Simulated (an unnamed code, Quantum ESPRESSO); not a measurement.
# Evanescent states of KZnF3, cubic perovskite type, lattice constant set to 3.946 Å, part 4 of 4

Aim: how fast states decay in the gap of KZnF3, cubic perovskite type, lattice constant set to 3.946 Å.

Quantum ESPRESSO 7.5; plane-wave DFT, LDA, GBRV ultrasoft pseudopotentials; cross-check by the unnamed code with PAW datasets.

So far. Step 2 (SCF with pw.x): The run needed 9 iterations to bring the estimated error under 1e-09 Ry.

## (6) The same in the unnamed code

As a check, the same structure is run in the unnamed code.

Level of this step: plane-wave DFT, LDA, unnamed-code PAW (unnamed code).

File input.yaml:

```yaml
crystal:
  lattice:
    - [3.946, 0.0, 0.0]
    - [0.0, 3.946, 0.0]
    - [0.0, 0.0, 3.946]
  atoms:
    - { symbol: K, position: [0.0, 0.0, 0.0] }
    - { symbol: F, position: [0.5, 0.5, 0.0] }
    - { symbol: Zn, position: [0.5, 0.5, 0.5] }
    - { symbol: F, position: [0.5, 0.0, 0.5] }
    - { symbol: F, position: [0.0, 0.5, 0.5] }
kpoints:
  mp_grid: { grid: [6, 6, 6] }
hamiltonian:
  xc: lda
scf:
  occupations: { method: fixed }
  convergence: { dr2_threshold: 1.0e-09 }
output:
  transmission:
    leads: [[0, 0]]
    kpoints: [[0, 0], [0.5, 0], [0.5, 0.5], [0.25, 0]]
    e_range: [-1.92, 7.44]
    de: 0.24
```

Launch:

```bash
$ dft run input.yaml --threads 2 --pin off --max-ram 4096MiB --backend cpu --events-out ev --progress --plain --runs-dir out
```

Numbers of over 12 decimals in the logs are rounded to 6 here.

Output:

```text
Engine: dft, x86_64-unknown-linux-gnu
Pseudopotentials: kind: paw
Pseudopotential: K, paw, valence charge 9, recommended cutoff 420 eV (normal), K.paw
Pseudopotential: F, paw, valence charge 7, recommended cutoff 420 eV (normal), F.paw
Pseudopotential: Zn, paw, valence charge 12, recommended cutoff 420 eV (normal), Zn.paw
Functional definition: SPW92
  exchange = slater_x
  correlation = pw_c
Crystal: 5 atoms, lattice volume = 61.443 Å³
Basis set: ecut = 420 eV, 1213 PW (Γ)
Bands: 26, of which v1, the nominal top of the filled ones, is band 21 counted from 1 (20 counted from 0)
Symmetry: 48 space group operations
Space group: Pm-3m (ITA 221), of the structure as read, at distance tolerance 3.9e-5 Å
k-points: 20 of 216
Non-local potential: K, projectors of the file, l = 0: 3, l = 1: 2, l = 2: 2
Non-local potential: F, projectors of the file, l = 0: 2, l = 1: 2, l = 2: 1
Non-local potential: Zn, projectors of the file, l = 0: 2, l = 1: 2, l = 2: 3, l = 3: 1
PAW form: soft (Blöchl's): semilocal exchange-correlation on the pseudo side does not see the compensation charge
PAW frozen core: K, regenerated for the run's functional, and the local potential with it (the file was generated under x = pbe(κ = 0.804, μ = 0.219515), c = pbe(β = 0.066725))
PAW frozen core: F, regenerated for the run's functional, and the local potential with it (the file was generated under x = pbe(κ = 0.804, μ = 0.219515), c = pbe(β = 0.066725))
PAW frozen core: Zn, regenerated for the run's functional, and the local potential with it (the file was generated under x = pbe(κ = 0.804, μ = 0.219515), c = pbe(β = 0.066725))
PAW one-centre angular grid: K, 110 points (default); XC on 64 Gauss nodes
PAW one-centre angular grid: F, 110 points (default); XC on 64 Gauss nodes
PAW one-centre angular grid: Zn, 590 points (default); XC on 64 Gauss nodes
Initial density: superposition of atomic densities (neutral atoms: chi_scale 0, normalization atom), corrected by the library's trained network
Initial wavefunctions: pseudopotential atomic-orbital guess
Functional: x = slater, c = lda
SCF iter   1: F=—  HF=-7128.484672 eV  |F-HF|=—  |Δ(HF+E_count)|=         —  Δρ=2.13e-2  dr2=1.91e-1  ethr=1.77e-3  ⟨swp⟩=4.7  Hψ=2234  notcnv=0  defer=39
preconditioner: auto → Resta (q_TF=auto, 2.561 Å⁻¹)  ε∞=4.2  [insulator: Δε(μ)=3.653 eV  Ē_g=17.262 eV  n_scr=18 (ndim 8)  ℏωp=30.7 eV  f_vac=0.041  ε∞_Penn≈4.2]
SCF iter   2: F=—  HF=-7128.427975 eV  |F-HF|=—  |Δ(HF+E_count)|=   5.67e-2  Δρ=5.12e-3  dr2=5.85e-3  ethr=4.54e-4  ⟨swp⟩=2.0  Hψ=1051  notcnv=0  defer=52
SCF iter   3: F=—  HF=-7128.426556 eV  |F-HF|=—  |Δ(HF+E_count)|=   1.42e-3  Δρ=2.47e-3  dr2=2.04e-3  ethr=1.39e-5  ⟨swp⟩=3.0  Hψ=893  notcnv=0  defer=54
SCF iter   4: F=—  HF=-7128.426014 eV  |F-HF|=—  |Δ(HF+E_count)|=   5.41e-4  Δρ=2.51e-4  dr2=3.14e-5  ethr=4.86e-6  ⟨swp⟩=2.0  Hψ=878  notcnv=0  defer=49
SCF iter   5: F=—  HF=-7128.426028 eV  |F-HF|=—  |Δ(HF+E_count)|=   1.34e-5  Δρ=2.32e-4  dr2=1.65e-5  ethr=7.48e-8  ⟨swp⟩=2.0  Hψ=779  notcnv=0  defer=20
SCF iter   6: F=—  HF=-7128.426020 eV  |F-HF|=—  |Δ(HF+E_count)|=   7.84e-6  Δρ=3.49e-5  dr2=8.75e-7  ethr=3.93e-8  ⟨swp⟩=2.0  Hψ=766  notcnv=0  defer=20
SCF iter   7: F=—  HF=-7128.426020 eV  |F-HF|=—  |Δ(HF+E_count)|=   3.20e-7  Δρ=7.34e-6  dr2=4.96e-8  ethr=2.08e-9  ⟨swp⟩=2.5  Hψ=947  notcnv=0  defer=20
SCF iter   8: F=—  HF=-7128.426020 eV  |F-HF|=—  |Δ(HF+E_count)|=   3.30e-9  Δρ=2.29e-6  dr2=5.12e-9  ethr=1.18e-10  ⟨swp⟩=2.6  Hψ=851  notcnv=0  defer=20
SCF iter   9: F=-7128.426020 eV  HF=-7128.426020 eV  |F-HF|=5.46e-11  |Δ(HF+E_count)|=   1.86e-9  Δρ=4.77e-7  dr2=8.08e-11  ethr=2.38e-12  ⟨swp⟩=8.0  Hψ=1930  notcnv=0
SCF 1 converged in 9 iterations: F = -7128.426020 eV  dr2 = 8.08e-11
  greatest PAW one-centre occupation: 0.995 electrons in one spin orbital (limit 2), on the Zn atom at site 2 (counted from 0), in its partial waves of l = 2
transmission: 7 of 28 steps passed
transmission: 14 of 28 steps passed
transmission: 21 of 28 steps passed
transmission: 28 of 28 steps passed
SCF converged after 9 iterations
Free energy (F): -7128.426020 eV
Harris-Foulkes:  -7128.426020 eV  (|F-HF|=5.46e-11)
Internal energy: -7128.426020 eV  (E = F + TS)
E sigma→0 (E₀):  -7128.426020 eV
Fermi energy:    4.977432 eV
--- Per-component energies (eV) ---
  E_band       = -130.207637
  E_kinetic    = 1004.110087
  E_local      = -3935.761817  (includes V_loc(G=0)·N_el)
  E_nonlocal   = 870.508372
  E_hartree    = 1548.006105
  E_xc         = -502.283673
  E_vxc        = -519.944618  (∫ρ·V_xc dr)
  E_paw        = -3070.845987  (= ΣΔE_a)
  E_vpaw       = -645.137372  (= ΣTr[D̂ρ^β])
  E_aug_tail   = 0.005796  (compensation charges beyond the density's cutoff)
  E_ewald      = -3044.319300
  E_core_change = 2.154396  (= ΣΔE_core)
  E_smearing   = -0.000000  (= −TS)
  E_closure    = 0.000000  (closes the sum)
  Σ components = -7128.426020   (vs F -7128.426020, Δ=0.00e0)
--- Band table (eV; the first three rows and the last of 20) ---
  k-point 0: bands = [... 17 lower, 2.4501, 2.7258, 2.7258, 2.7258, 8.8311, 13.1357, 13.1357, 14.2645, ... 1 higher]
  k-point 1: bands = [... 17 lower, 2.5079, 2.7662, 2.7662, 2.8350, 9.3994, 13.3916, 13.4110, 14.5519, ... 1 higher]
  k-point 2: bands = [... 17 lower, 2.5117, 2.9120, 2.9120, 3.1527, 10.7510, 13.5629, 13.9318, 15.6011, ... 1 higher]
  k-point 19: bands = [... 17 lower, 3.1209, 3.1209, 4.9774, 4.9774, 13.1213, 13.1213, 13.1213, 15.6738, ... 1 higher]
--- Transmission ---
  basis      : 137 plane waves across, 7 finite elements along
  points     : 4, as listed
  energies   : 40 from -1.920000 to 7.440000 eV about the Fermi level, 0.240000 eV apart; the leads are filled to 1.926859 eV, and channels, transmission and decay are at 1.920000 eV
  crystal 0  : K1F3Zn1, at the sites [0, 0], period 3.9460 Å: whole cells are its period
    offset         : up to 0.0000 Å between an atom of the period and one for which it stands
    channels       : 0.000000e0 a spin
    conductance    : none, the energies end too early or step too widely for 300 K: set another output.transmission.e_range or a lower de, or, where they end at an eighth of basis.ecutwfc, a higher one
    slowest decay  : 0.4272 /Å at (0.0000, 0.0000)
```

The job ended after 17 s (2 threads of Intel Xeon 6975P-C (Granite Rapids), shared host; peak memory 0.45 GiB).

Read from the output:

| Item | Value |
| --- | --- |
| free energy | -7128.4260 eV |
| gap by band count | 3.854 eV |
| symmetry operations | 48 |
| slowest decay at the grid energy nearest mid-gap | 0.4272 Å⁻¹ |
| peak of the smallest κ at the zone centre | 0.5196 Å⁻¹ |
| peak of the smallest κ at (1/2, 0) | 0.8463 Å⁻¹ |
| peak of the smallest κ at (1/4, 0) | 0.7993 Å⁻¹ |
| valence top, on the run's zero | 4.977 eV |

K across = (0, 0) in the cell's reciprocal vectors; values within 0.0025 1/Å of each other count once, columns are sorted by size at each energy, a dash where no further value was kept. Table of Im kz of the slowest decaying states by energy, zero at the highest filled level of the SCF mesh:

```csv
energy (eV),decay 1 (Å⁻¹),decay 2 (Å⁻¹),decay 3 (Å⁻¹)
-1.92,0.233,0.391,0.571
-1.44,0.330,0.467,0.590
-0.72,0.512,0.659,0.756
-0.24,0.520,0.786,0.831
0.00,0.519,0.797,0.919
0.24,0.515,0.805,0.969
0.72,0.501,0.816,0.970
1.44,0.463,0.821,0.921
1.92,0.427,0.818,0.888
2.40,0.381,0.811,0.855
3.12,0.281,0.792,0.805
3.60,0.169,0.771,0.774
4.08,0.735,0.752,0.930
4.80,0.678,0.711,0.877
5.28,0.636,0.677,0.839
5.76,0.589,0.636,0.800
6.24,0.536,0.587,0.757
6.96,0.0666,0.439,0.489
7.44,0.121,0.352,0.395
```

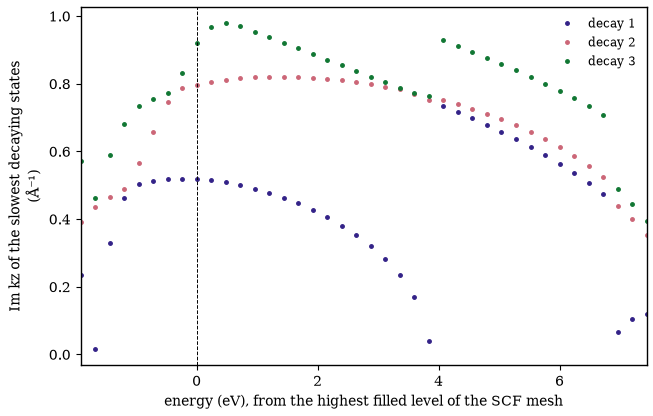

Im kz of the slowest decaying states, plotted against energy.

K across = (0, 0) in the cell's reciprocal vectors. Table of Re kz of states that move upwards, channel 1 by energy, zero at the highest filled level of the SCF mesh:

```
energy (eV)  Re kz of states that move upwards, channel 1 (Å⁻¹)
       2.88                                                   -
       4.08                                               0.165
       5.04                                               0.397
       6.00                                               0.572
       6.96                                                   -
```

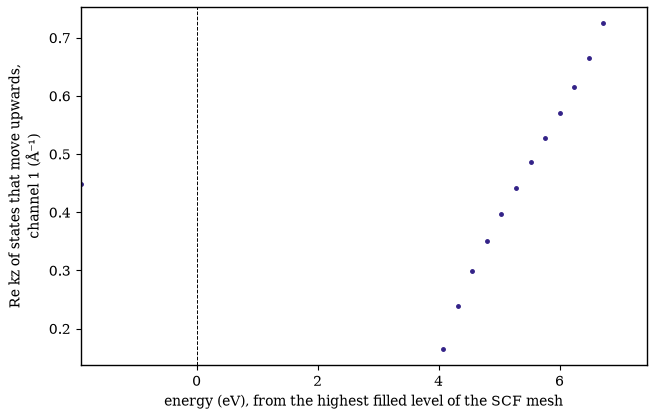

Re kz of states that move upwards, channel 1 against energy.

K across = (1/2, 0) in the cell's reciprocal vectors; values within 0.0025 1/Å of each other count once, columns are sorted by size at each energy, a dash where no further value was kept. Table of Im kz of the slowest decaying states by energy, zero at the highest filled level of the SCF mesh:

```csv
energy (eV),decay 1 (Å⁻¹),decay 2 (Å⁻¹),decay 3 (Å⁻¹)
-1.92,0.149,0.357,-
-1.44,0.404,0.638,0.706
-0.72,0.588,0.844,0.848
-0.24,0.665,0.889,0.931
0.00,0.0293,0.697,0.902
0.24,0.222,0.725,0.912
0.72,0.376,0.773,0.921
1.44,0.527,0.829,0.919
1.92,0.610,0.858,0.909
2.40,0.693,0.882,0.893
3.12,0.834,0.860,0.909
3.60,0.832,0.922,0.972
4.08,0.799,0.933,0.985
4.80,0.741,0.802,0.942
5.28,0.676,0.695,0.916
5.76,0.549,0.644,0.868
6.24,0.404,0.585,0.815
6.96,0.474,0.723,0.913
7.44,0.374,0.651,0.860
```

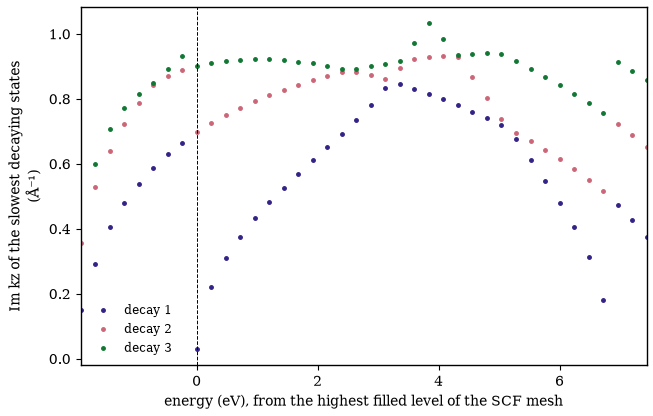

Im kz of the slowest decaying states, plotted against energy.

K across = (1/2, 1/2) in the cell's reciprocal vectors; values within 0.0025 1/Å of each other count once, columns are sorted by size at each energy, a dash where no further value was kept. Im kz of the slowest decaying states against energy, zero at the highest filled level of the SCF mesh:

```
energy (eV)  decay 1 (Å⁻¹)  decay 2 (Å⁻¹)  decay 3 (Å⁻¹)
      -0.96          0.487          0.734           1.07
       0.00         0.0132          0.266          0.624
       0.96          0.347          0.694          0.933
       1.92          0.470          0.727          0.988
       2.88          0.551          0.733           1.03
       4.08          0.619          0.706           1.05
       5.04          0.650          0.656           1.01
       6.00          0.577          0.656          0.892
       6.96          0.451          0.615          0.769
```

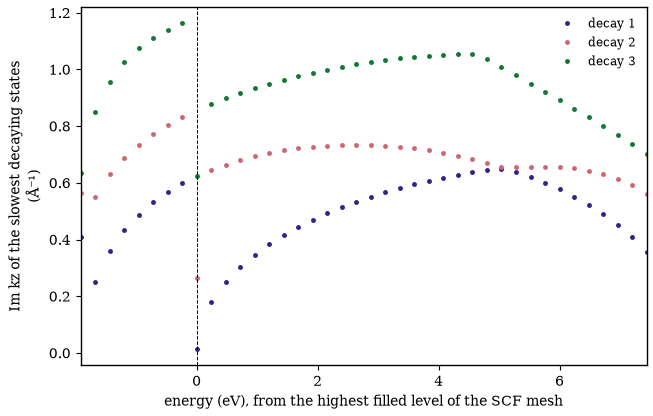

Im kz of the slowest decaying states, plotted against energy.

K across = (1/4, 0) in the cell's reciprocal vectors; values within 0.0025 1/Å of each other count once, columns are sorted by size at each energy, a dash where no further value was kept. The Im kz of the slowest decaying states by energy, zero at the highest filled level of the SCF mesh:

```csv
energy (eV),decay 1 (Å⁻¹),decay 2 (Å⁻¹),decay 3 (Å⁻¹)
-0.96,0.556,0.771,0.777
0.00,0.531,0.645,0.831
0.96,0.762,0.821,0.960
1.92,0.738,0.908,0.945
2.88,0.604,0.871,1.03
4.08,0.401,0.792,0.958
5.04,0.0235,0.716,0.869
6.00,0.623,0.772,0.951
6.96,0.506,0.650,0.912
```

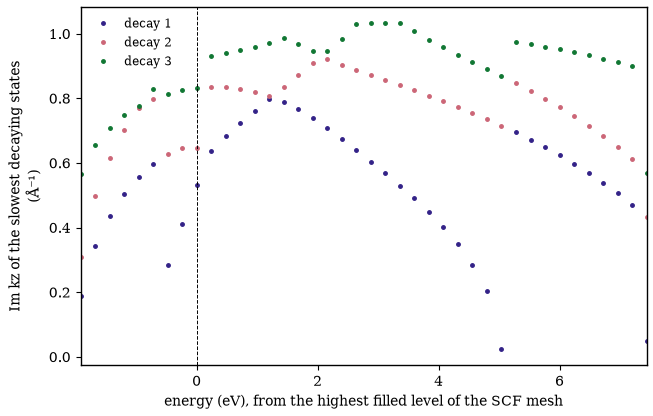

Im kz of the slowest decaying states, plotted against energy.

## (7) The arithmetic

T falls as exp(−2κd). With κ = 0.424 1/Å, 10 Å of barrier pass exp(−2 × 0.424 × 10) = 2.1e-4 of that channel, interfaces aside.

## (8) Results

- gap on the SCF mesh: 3.83 eV
- smallest κ at mid-gap among the four k points, at the zone centre: 0.424 Å⁻¹
- peak of the smallest κ in the stop band at the zone centre: 0.516 Å⁻¹
- peak of the smallest κ in the stop band at (1/2, 0): 0.845 Å⁻¹
- peak of the smallest κ in the stop band at (1/4, 0): 0.797 Å⁻¹
- energy of the peak at the zone centre, over the highest filled level: -0.24 eV
- peak at the zone centre by the unnamed code: 0.520 Å⁻¹

**Reading.** With a gap of 3.83 eV on the mesh, the smallest κ at mid-gap among the four k points, at the zone centre is 0.424 Å⁻¹ (LDA, GBRV ultrasoft). For a barrier with the Fermi level at mid-gap the slowest state found, at the zone centre, loses a factor of ten in probability every 2.7 Å or so. Stop bands away from the zone centre are mostly wider than the gap, so their peaks can lie above the conduction bottom. At the zone centre pwcond's peak is 0.516 and the unnamed code's 0.520 1/Å, 1 % apart. A semilocal gap is too small, often by a third to a half and by more in narrow-gap crystals, so real barriers decay faster.

[Logs are printed without paths, hosts, clocks, repeated set-up lines and the standing remarks that a program may print on its own settings, such as how far it seeks lower states.]

[Hosts, paths, dates, database ids (printed as entryN), source tags and the programs' standing remarks are cut or masked in the printed files.]

[Maps of the electrostatic potential energy from the unnamed code leave out the sawtooth potential of an applied field or a dipole correction, so their vacuum need not be flat; planar profiles and work functions include it.]
